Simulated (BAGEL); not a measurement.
# triplet C2H3FO2 at 3 levels

Aim: a comparison of 3 runs (UHF/3-21G, ROHF/6-31G*, UHF/6-31G*) of triplet C2H3FO2. 

The calculation is run with BAGEL 1.2.2.

1 further run of the same task is left out (set aside as unsound or not needed).

## Step 1: The molecule

C2H3FO2 has 8 atoms, charge 0, and is taken as a triplet. As SMILES of the parent species, `O=CC(O)F`. The coordinates come from a PBE0-D4/def2-TZVP relaxation. This is one conformer, not always the lowest. That shape belongs to the parent species and isn't relaxed for this state.

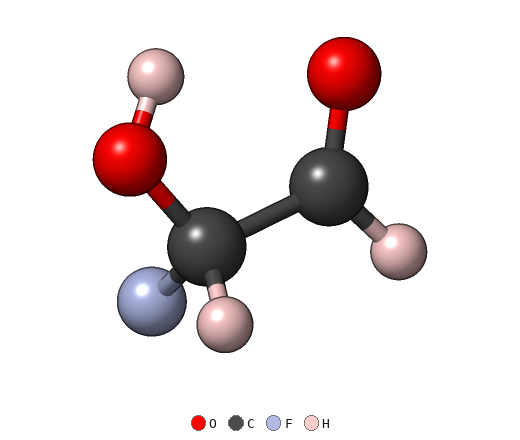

Viewed from a chosen angle; oxygen red, carbon dark grey, fluorine light blue, hydrogen pink.

## Step 2: A single-point energy at UHF/3-21G (density fitting with qzvpp-jkfit) (run 1)

Input file calc.json:

```json
{ "bagel": [

{
  "title": "molecule",
  "basis": "3-21g",
  "df_basis": "qzvpp-jkfit",
  "angstrom": "true",
  "geometry": [
    { "atom": "O", "xyz": [      -1.673800,       0.110900,       0.448400 ] },
    { "atom": "C", "xyz": [      -0.838400,       0.291600,      -0.390900 ] },
    { "atom": "C", "xyz": [       0.635600,       0.020900,      -0.098700 ] },
    { "atom": "O", "xyz": [       0.831500,      -0.325400,       1.191700 ] },
    { "atom": "F", "xyz": [       0.966700,      -1.012000,      -0.970700 ] },
    { "atom": "H", "xyz": [      -1.087100,       0.609700,      -1.419300 ] },
    { "atom": "H", "xyz": [       1.280000,       0.865200,      -0.364300 ] },
    { "atom": "H", "xyz": [      -0.022200,      -0.617900,       1.548000 ] }
  ]
},

{ "title": "uhf", "nopen": 2 },

{ "title": "print", "file": "orbitals.molden", "orbitals": "true" }

]}
```

Launch:

```sh
$ BAGEL_NUM_THREADS=1 BAGEL calc.json > calc.out
```

Log:

```text
* using 1 threads per process

  ===============================================================
  ===============================================================

  *** Geometry ***

  { "atom" : "O", "xyz" : [     -3.163024,      0.209571,      0.847353 ] },
  { "atom" : "C", "xyz" : [     -1.584346,      0.551044,     -0.738694 ] },
  { "atom" : "C", "xyz" : [      1.201110,      0.039495,     -0.186516 ] },
[... 4 lines of this table left out ...]
  { "atom" : "H", "xyz" : [     -0.041952,     -1.167662,      2.925296 ] },

  Number of auxiliary basis functions:      435

  Since a DF basis is specified, we compute 2- and 3-index integrals:
    o Being stored without compression. Storage requirement is 0.009 GB

  Number of basis functions:       51
  Number of electrons      :       40

    * METHOD: MOLECULE                             0.14

  *** Open-shell HF ***

  === Nuclear Repulsion ===
   179.5900692650

      * DIIS with orbital gradients will be used.

  === UHF iteration (3-21g) ===
      0       -324.41665665          0.06202442           0.05
      1       -324.57327666          0.04463402           0.05
      2       -324.64023493          0.02907955           0.05
[... 31 lines of this table left out ...]
     34       -324.70285626          0.00000001           0.05
    * SCF iteration converged.

    * S^2 (UHF) is 2.0111

    * Permanent dipole moment:
           (    0.594662,    -0.642660,     0.189013) a.u.

    * METHOD: UHF                                  1.83

    * METHOD: PRINT                                0.00

  ===============================================================
```

Wall time 2.1 s (1 thread of Intel Xeon 6975P-C (Granite Rapids), shared host); peak memory 0.079 GiB.

## Step 3: A single-point energy at ROHF/6-31G(d) (density fitting with qzvpp-jkfit, spherical functions) (run 2)

Input file job.json:

```json
{ "bagel" : [

{
  "title" : "molecule",
  "basis" : "6-31gs.json",
  "df_basis" : "qzvpp-jkfit",
  "angstrom" : true,
  "geometry" : [
    { "atom" : "O", "xyz" : [      -1.673800,       0.110900,       0.448400 ] },
    { "atom" : "C", "xyz" : [      -0.838400,       0.291600,      -0.390900 ] },
    { "atom" : "C", "xyz" : [       0.635600,       0.020900,      -0.098700 ] },
    { "atom" : "O", "xyz" : [       0.831500,      -0.325400,       1.191700 ] },
    { "atom" : "F", "xyz" : [       0.966700,      -1.012000,      -0.970700 ] },
    { "atom" : "H", "xyz" : [      -1.087100,       0.609700,      -1.419300 ] },
    { "atom" : "H", "xyz" : [       1.280000,       0.865200,      -0.364300 ] },
    { "atom" : "H", "xyz" : [      -0.022200,      -0.617900,       1.548000 ] }
  ]
},

{
  "title" : "rohf",
  "nopen" : 2
},

{
  "title" : "print",
  "file" : "orbitals.molden",
  "orbitals" : true
}

]}
```

The basis set 6-31G* is read from a file made from the Basis Set Exchange's data (not shown).

Launch:

```sh
$ BAGEL_NUM_THREADS=1 BAGEL job.json > job.out
```

Log:

```text
* using 1 threads per process

  ===============================================================
  ===============================================================

  *** Geometry ***

  { "atom" : "O", "xyz" : [     -3.163024,      0.209571,      0.847353 ] },
  { "atom" : "C", "xyz" : [     -1.584346,      0.551044,     -0.738694 ] },
  { "atom" : "C", "xyz" : [      1.201110,      0.039495,     -0.186516 ] },
[... 4 lines of this table left out ...]
  { "atom" : "H", "xyz" : [     -0.041952,     -1.167662,      2.925296 ] },

  Number of auxiliary basis functions:      435

  Since a DF basis is specified, we compute 2- and 3-index integrals:
    o Being stored without compression. Storage requirement is 0.020 GB

  Number of basis functions:       76
  Number of electrons      :       40

    * METHOD: MOLECULE                             0.15

  *** Open-shell HF ***

  === Nuclear Repulsion ===
   179.5900692650

      * DIIS with orbital gradients will be used.

  === ROHF iteration (6-31gs.json) ===
      0       -326.12011820          0.05169593           0.08
      1       -326.28995513          0.04157551           0.08
      2       -326.36702742          0.03078722           0.08
[... 26 lines of this table left out ...]
     29       -326.49481842          0.00000001           0.08
    * SCF iteration converged.

    * S^2 (ROHF) is 2.0000

    * Permanent dipole moment:
           (    0.563818,    -0.577269,     0.114089) a.u.

    * METHOD: ROHF                                 2.64

    * METHOD: PRINT                                0.01

  ===============================================================
```

Wall time 3 s (1 thread of Intel Xeon 6975P-C (Granite Rapids), shared host); peak memory 0.098 GiB.

## Step 4: The energy at UHF/6-31G(d) (density fitting with qzvpp-jkfit, spherical functions) (run 3)

Input file calc.json:

```json
{ "bagel" : [

{
  "title" : "molecule",
  "basis" : "6-31gs.json",
  "df_basis" : "qzvpp-jkfit",
  "angstrom" : true,
  "geometry" : [
    { "atom" : "O", "xyz" : [   -1.673800,    0.110900,    0.448400 ] },
    { "atom" : "C", "xyz" : [   -0.838400,    0.291600,   -0.390900 ] },
    { "atom" : "C", "xyz" : [    0.635600,    0.020900,   -0.098700 ] },
    { "atom" : "O", "xyz" : [    0.831500,   -0.325400,    1.191700 ] },
    { "atom" : "F", "xyz" : [    0.966700,   -1.012000,   -0.970700 ] },
    { "atom" : "H", "xyz" : [   -1.087100,    0.609700,   -1.419300 ] },
    { "atom" : "H", "xyz" : [    1.280000,    0.865200,   -0.364300 ] },
    { "atom" : "H", "xyz" : [   -0.022200,   -0.617900,    1.548000 ] }
  ]
},
{ "title" : "uhf", "nopen" : 2 },
{ "title" : "print", "file" : "orbitals.molden", "orbitals" : true }

]}
```

The basis set 6-31G* is read from a file made from the Basis Set Exchange's data (not shown).

Launch:

```sh
$ BAGEL_NUM_THREADS=1 BAGEL calc.json > calc.out
```

Log:

```text
* using 1 threads per process

  ===============================================================
  ===============================================================

  *** Geometry ***

  { "atom" : "O", "xyz" : [     -3.163024,      0.209571,      0.847353 ] },
  { "atom" : "C", "xyz" : [     -1.584346,      0.551044,     -0.738694 ] },
  { "atom" : "C", "xyz" : [      1.201110,      0.039495,     -0.186516 ] },
[... 4 lines of this table left out ...]
  { "atom" : "H", "xyz" : [     -0.041952,     -1.167662,      2.925296 ] },

  Number of auxiliary basis functions:      435

  Since a DF basis is specified, we compute 2- and 3-index integrals:
    o Being stored without compression. Storage requirement is 0.020 GB

  Number of basis functions:       76
  Number of electrons      :       40

    * METHOD: MOLECULE                             0.21

  *** Open-shell HF ***

  === Nuclear Repulsion ===
   179.5900692650

      * DIIS with orbital gradients will be used.

  === UHF iteration (6-31gs.json) ===
      0       -326.12011820          0.05169593           0.08
      1       -326.30602284          0.04057857           0.07
      2       -326.39280851          0.02871109           0.07
[... 29 lines of this table left out ...]
     32       -326.50393885          0.00000001           0.07
    * SCF iteration converged.

    * S^2 (UHF) is 2.0158

    * Permanent dipole moment:
           (    0.557735,    -0.575247,     0.114963) a.u.

    * METHOD: UHF                                  2.51

    * METHOD: PRINT                                0.01

  ===============================================================
```

Wall time 2.9 s (1 thread of Intel Xeon 6975P-C (Granite Rapids), shared host); peak memory 0.098 GiB.

## Step 5: The series

```tsv
run	level	energy (Eh)	dipole moment (D)	⟨S²⟩	wall time
1	UHF/3-21G (density fitting with qzvpp-jkfit)	-324.702856	2.28	2.011	2.1 s
2	ROHF/6-31G* (density fitting with qzvpp-jkfit, spherical functions)	-326.494818	2.07	2.000	3 s
3	UHF/6-31G* (density fitting with qzvpp-jkfit, spherical functions)	-326.503939	2.06	2.016	2.9 s
```

## Step 6: Summary of results

| quantity | value |
| --- | --- |
| run 3: total energy | -326.50394 Eh |
| run 3: dipole moment | 2.06 D |
| run 3: ⟨S²⟩ | 2.016 |

What this shows: The dipole moment (its size) runs from 2.06 D (UHF/6-31G*) to 2.28 D (UHF/3-21G). All runs together took 8 s, the longest 3 s.
